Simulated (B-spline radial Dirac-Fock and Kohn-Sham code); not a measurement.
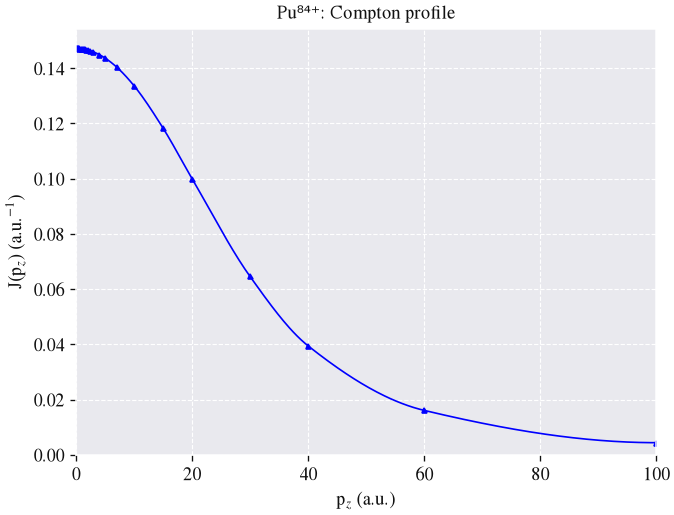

The total Compton profile J(pz). System: Pu⁸⁴⁺. Computed with a B-spline radial atomic code: the impulse approximation on the Dirac–Fock momentum density (average of configuration).

What is the area under the whole profile, from −∞ to ∞?

10, the number of electrons.

What is the half width at half maximum?

About 27 a.u.

What is the peak value?

J(0) = 0.147 a.u.⁻¹.
